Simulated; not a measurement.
Run report: ZrHOF4, geometry relaxation

ZrHOF4, multiplicity 2, computed with UKS PBE0/def2-SVP.

The input holds or restrains some coordinates. It belongs to a series of runs on one base structure; here: pulled along the bonds that form and break, towards end B.

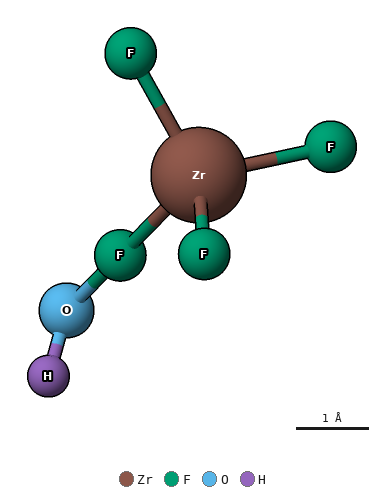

**Figure 1.** The starting structure (ball-and-stick view, seen at a tilt). Sticks mark near contacts.

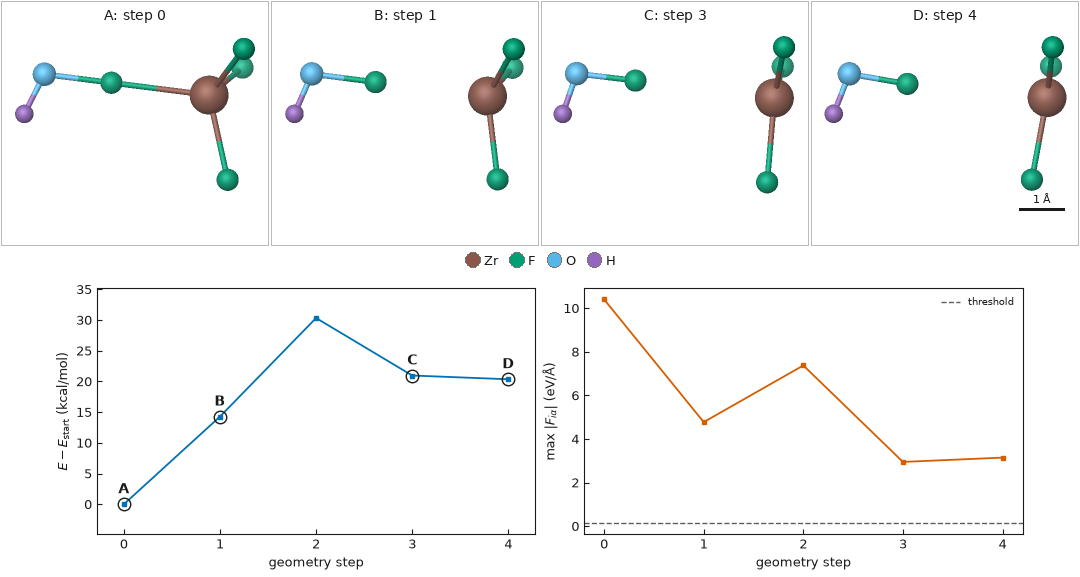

**Figure 2.** Frames of the restrained relaxation (ball-and-stick view, seen at a tilt) above the curves, on which the letters mark them (the first geometry is step 0 here and step 1 in the log).

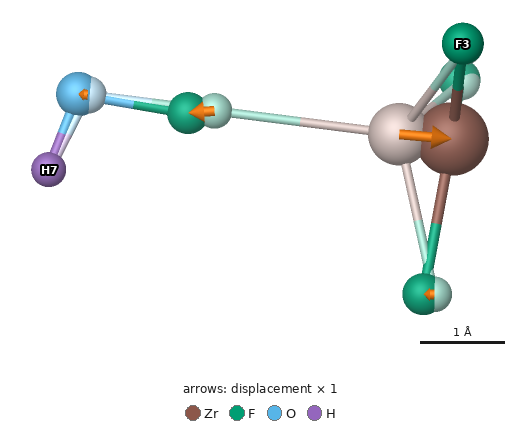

**Figure 3.** Start (faint) and end (solid) with the displacements as orange arrows, at true length (ball-and-stick view, seen at a tilt). The two geometries are laid on each other by the best rigid fit. Zr1 moves most after the best rigid fit: 0.64 Å. Largest moves by element: Zr 0.64 Å, F 0.32 Å, O 0.11 Å, H 0.01 Å. Among the contacts that change: Zr1–F2 2.230 → 3.178 Å, F2–O6 1.530 → 1.335 Å, Zr1–F3 1.980 → 1.904 Å, Zr1–F5 1.979 → 1.906 Å. Bonds break: Zr1–F2 (2.23 → 3.18 Å). Among the angles that change: F3–Zr1–F4 109.5° → 120.8°, F3–Zr1–F5 109.5° → 119.6°, F4–Zr1–F5 109.5° → 119.5°. Over 4 geometry steps the energy rises by 20.4 kcal/mol. Largest force component: 10 eV/Å at the start, 3.1 eV/Å at the end. (Atoms are counted from 1 in the order of the input.)

The input that produced these results follows, with the program's output.

Input file:
```yaml
crystal:
  periodic: [false, false, false]
  atoms:
    - { symbol: Zr, position_ang: [0.0, 0.0, 0.0] }
    - { symbol: F, position_ang: [0.0, 0.0, 2.23] }
    - { symbol: F, position_ang: [1.8671, 0.0, -0.6593] }
    - { symbol: F, position_ang: [-0.9326, 1.6157, -0.6593] }
    - { symbol: F, position_ang: [-0.9326, -1.6157, -0.6593] }
    - { symbol: O, position_ang: [0.0, 0.0, 3.76] }
    - { symbol: H, position_ang: [-0.5144, -0.8011, 4.0971] }
magnetization:
  spin_polarized: true
  initial_magnetization: 1
basis:
  gaussian: { orbitals: def2-SVP }
hamiltonian:
  xc: pbe0
relax:
  f_tol: 0.15
  max_steps: 25
  restrain:
    - { distance: [1, 5], at: 1.23, k: 30.0 }
    - { distance: [0, 1], at: 3.18, k: 30.0 }
```

Launch command:
```bash
dft run input.yaml --threads 4 --pin off --max-ram 5120MiB --backend cpu --events-out ev --progress --plain --runs-dir out
```

What the program printed:
```
The last accepted step is kept in [file] (removed where the run ends without a failure and the disk answers)
Engine: dft, x86_64-unknown-linux-gnu
Functional definition: PBE0
  parameter a = 0.25
  parameter kappa = 0.804
  parameter beta = 0.06672455060314922
  exchange = (1 - a)*pbe_x(kappa = kappa, mu = beta*pi^2/3) + a*exact_x
  correlation = pbe_c(beta = beta)
1104 factors; integrals over basis functions are off by at most 3.6e-4 eV
mean field evaluation 1: about -14180.3458 eV, gradient 5.3e1 eV
mean field evaluation 2: about -13904.2224 eV, gradient 2.2e2 eV
mean field evaluation 4: about -14189.7888 eV, gradient 1.9e1 eV
mean field evaluation 8: about -14191.1426 eV, gradient 3.3e-1 eV
mean field evaluation 16: about -14191.2012 eV, gradient 5.5e-4 eV
mean field -14191.20117233 eV, -521.5170239415 hartree, gradient 3.8e-5 eV, S^2 0.758432; 0 other end points of the search recorded, 0 dependent functions left out
the calculation of the forces begins
reference -14191.20123465 eV, -521.5170262317 hartree; 29, 28 occupied and 77, 78 virtual orbitals, 1104 factors
relax step   1: F+E_penalty+E_count = -14191.20117233 eV  Δ(F+E_penalty+E_count) = +0.000e0 eV  max|allowed force component| = 1.041e1 eV/Å  E_restraint = 14.88750000 eV  max|allowed force component, restraints' pulls added| = 2.843e1 eV/Å  Δτ_max = 0.0000 Å  (37 SCF iters, accepted)
  distance F 1 - O 5 = 1.5300 Å
  distance Zr 0 - F 1 = 2.2300 Å
these checks for a lower state are left out or cut short: starts, cluster_reference, orbital_swaps, neighbouring_geometries, increment
1104 factors; integrals over basis functions are off by at most 3.8e-4 eV
mean field -14190.58208922 eV, -521.4942730569 hartree, gradient 2.1e-5 eV, S^2 0.760424; 0 other end points of the search recorded, 0 dependent functions left out
the calculation of the forces begins
reference -14190.58215008 eV, -521.4942752932 hartree; 29, 28 occupied and 77, 78 virtual orbitals, 1104 factors
relax step   2: F+E_penalty+E_count = -14190.58208922 eV  Δ(F+E_penalty+E_count) = +6.191e-1 eV  max|allowed force component| = 4.775e0 eV/Å  E_restraint = 6.64739277 eV  max|allowed force component, restraints' pulls added| = 2.081e1 eV/Å  Δτ_max = 0.1918 Å  (47 SCF iters, accepted)
  distance F 1 - O 5 = 1.4570 Å
  distance Zr 0 - F 1 = 2.5542 Å
these checks for a lower state are left out or cut short: starts, cluster_reference, orbital_swaps, neighbouring_geometries, increment
1106 factors; integrals over basis functions are off by at most 3.8e-4 eV
mean field evaluation 32: about -14187.7587 eV, gradient 1.4e1 eV
mean field -14189.88603480 eV, -521.4686935287 hartree, gradient 1.7e-5 eV, S^2 0.751486; 0 other end points of the search recorded, 0 dependent functions left out
the calculation of the forces begins
reference -14189.88609486 eV, -521.4686957358 hartree; 29, 28 occupied and 77, 78 virtual orbitals, 1106 factors
relax step   3: F+E_penalty+E_count = -14189.88603480 eV  Δ(F+E_penalty+E_count) = +6.961e-1 eV  max|allowed force component| = 7.375e0 eV/Å  E_restraint = 0.90736488 eV  max|allowed force component, restraints' pulls added| = 7.719e0 eV/Å  Δτ_max = 0.1988 Å  (46 SCF iters, accepted)
  distance F 1 - O 5 = 1.2697 Å
  distance Zr 0 - F 1 = 2.9373 Å
these checks for a lower state are left out or cut short: starts, cluster_reference, orbital_swaps, neighbouring_geometries, increment
1104 factors; integrals over basis functions are off by at most 5.5e-4 eV
mean field -14190.29202274 eV, -521.4836133104 hartree, gradient 1.8e-5 eV, S^2 0.751605; 0 other end points of the search recorded, 0 dependent functions left out
the calculation of the forces begins
reference -14190.29208263 eV, -521.4836155111 hartree; 29, 28 occupied and 77, 78 virtual orbitals, 1104 factors
relax step   4: F+E_penalty+E_count = -14190.29202274 eV  Δ(F+E_penalty+E_count) = -4.060e-1 eV  max|allowed force component| = 2.948e0 eV/Å  E_restraint = 0.18017763 eV  max|allowed force component, restraints' pulls added| = 6.819e-1 eV/Å  Δτ_max = 0.1993 Å  (46 SCF iters, accepted)
  distance F 1 - O 5 = 1.3392 Å
  distance Zr 0 - F 1 = 3.1709 Å
these checks for a lower state are left out or cut short: starts, cluster_reference, orbital_swaps, neighbouring_geometries, increment
1104 factors; integrals over basis functions are off by at most 5.7e-4 eV
mean field -14190.31859564 eV, -521.4845898463 hartree, gradient 3.7e-5 eV, S^2 0.751541; 0 other end points of the search recorded, 0 dependent functions left out
the calculation of the forces begins
reference -14190.31865423 eV, -521.4845919997 hartree; 29, 28 occupied and 77, 78 virtual orbitals, 1104 factors
relax step   5: F+E_penalty+E_count = -14190.31859564 eV  Δ(F+E_penalty+E_count) = -2.657e-2 eV  max|allowed force component| = 3.146e0 eV/Å  E_restraint = 0.16406496 eV  max|allowed force component, restraints' pulls added| = 1.298e-1 eV/Å  Δτ_max = 0.1345 Å  (39 SCF iters, accepted)
  distance F 1 - O 5 = 1.3346 Å
  distance Zr 0 - F 1 = 3.1777 Å
1104 factors; integrals over basis functions are off by at most 5.7e-4 eV
mean field evaluation 64: about -14190.3177 eV, gradient 3.9e-1 eV
mean field -14190.31859564 eV, -521.4845898463 hartree, gradient 3.7e-5 eV, S^2 0.751541; 3 other end points of the search recorded, 0 dependent functions left out
the calculation of the forces begins
reference -14190.31865423 eV, -521.4845919997 hartree; 29, 28 occupied and 77, 78 virtual orbitals, 1104 factors
Total energy: -14190.31865423 eV, -521.4845919997 hartree
Atom 0 at     0.013101     0.017963    -0.635333 Å, force    -0.008130    -0.007213     0.041939 eV/Å
Atom 1 at    -0.037828    -0.053151     2.541212 Å, force    -0.090033    -0.136223    -3.145995 eV/Å
Atom 2 at     1.917472     0.005085    -0.631983 Å, force     0.000848     0.011180     0.005900 eV/Å
Atom 3 at    -0.950724     1.660442    -0.622523 Å, force     0.011154     0.006388     0.005557 eV/Å
Atom 4 at    -0.939927    -1.629115    -0.528359 Å, force    -0.001042    -0.005014     0.017780 eV/Å
Atom 5 at    -0.003785    -0.002275     3.874366 Å, force     0.004707     0.001126     3.133301 eV/Å
Atom 6 at    -0.510809    -0.800049     4.111820 Å, force     0.082496     0.129756    -0.058481 eV/Å
Dipole moment:    -0.186026    -0.293820     0.308310 e Å
```

Trajectory as extended XYZ (Å, eV, eV/Å), 5 frames, from step=1 to step=5:
```
7
Properties=species:S:1:pos:R:3:forces:R:3 step=1 energy=-14191.20117
Zr    0.0000    0.0000    0.0000    0.0952   0.1048   0.0745
F     0.0000    0.0000    2.2300   -0.2534  -0.3928 -10.4062
F     1.8671    0.0000   -0.6593   -2.2361  -0.0065   0.8706
F    -0.9326    1.6157   -0.6593    1.0972  -1.9177   0.8634
F    -0.9326   -1.6157   -0.6593    1.0787   1.8727   0.8817
O     0.0000    0.0000    3.7600   -0.4881  -0.7604   8.7585
H    -0.5144   -0.8011    4.0971    0.7065   1.1000  -1.0425
7
Properties=species:S:1:pos:R:3:forces:R:3 step=2 energy=-14190.58209
Zr    0.0009    0.0010   -0.1918    0.0580   0.0614   0.2535
F    -0.0017   -0.0026    2.3624   -0.2814  -0.4383  -4.7755
F     1.8566   -0.0001   -0.6583   -0.4893  -0.0077   0.2372
F    -0.9275    1.6068   -0.6583    0.2278  -0.4122   0.2332
F    -0.9276   -1.6070   -0.6579    0.2271   0.3956   0.2561
O     0.0002    0.0003    3.8194   -0.0762  -0.1190   4.6293
H    -0.5134   -0.7995    4.0938    0.3341   0.5201  -0.8338
7
Properties=species:S:1:pos:R:3:forces:R:3 step=3 energy=-14189.88603
Zr    0.0020    0.0022   -0.3765   -0.0030  -0.0124  -0.4374
F    -0.0086   -0.0133    2.5607   -0.0731  -0.1132  -7.1426
F     1.8681   -0.0002   -0.6610    0.5544  -0.0065   0.0820
F    -0.9336    1.6169   -0.6611   -0.2845   0.4784   0.0818
F    -0.9333   -1.6168   -0.6601   -0.2569  -0.4435   0.1019
O     0.0021    0.0032    3.8303   -0.1065  -0.1665   7.3751
H    -0.5092   -0.7930    4.0768    0.1695   0.2638  -0.0608
7
Properties=species:S:1:pos:R:3:forces:R:3 step=4 energy=-14190.29202
Zr    0.0040    0.0052   -0.5757   -0.0048  -0.0083  -0.1809
F     0.0009    0.0020    2.5951   -0.0553  -0.0849  -2.9104
F     1.9307   -0.0008   -0.6607   -0.6819   0.0008   0.0760
F    -0.9652    1.6705   -0.6605    0.3420  -0.5903   0.0764
F    -0.9618   -1.6662   -0.6558    0.3530   0.6110   0.0939
O    -0.0045   -0.0071    3.9343    0.1396   0.2159   2.9480
H    -0.5167   -0.8048    4.1324   -0.0925  -0.1443  -0.1031
7
Properties=species:S:1:pos:R:3:forces:R:3 step=5 energy=-14190.31860
Zr    0.0131    0.0180   -0.6353   -0.0081  -0.0072   0.0419
F    -0.0378   -0.0532    2.5412   -0.0900  -0.1362  -3.1460
F     1.9175    0.0051   -0.6320    0.0008   0.0112   0.0059
F    -0.9507    1.6604   -0.6225    0.0112   0.0064   0.0056
F    -0.9399   -1.6291   -0.5284   -0.0010  -0.0050   0.0178
O    -0.0038   -0.0023    3.8744    0.0047   0.0011   3.1333
H    -0.5108   -0.8000    4.1118    0.0825   0.1298  -0.0585
```

Results in brief:

| quantity | value |
| --- | --- |
| outcome | converged under the restraints of the input |
| total energy | −14190.3187 eV |
| mean-field energy | −14190.3187 eV |
| ⟨S²⟩ | 0.752 |
| largest force (length of the vector) at the end, held atoms and coordinates included | 3.150 eV/Å |
| hardware | 4 threads of Intel Xeon @ 2.50GHz (Skylake/Cascade Lake), 12 GiB of memory available, shared host |
| wall time | 28 s (CPU time 1.7 min) |
| peak memory | 0.37 GiB |
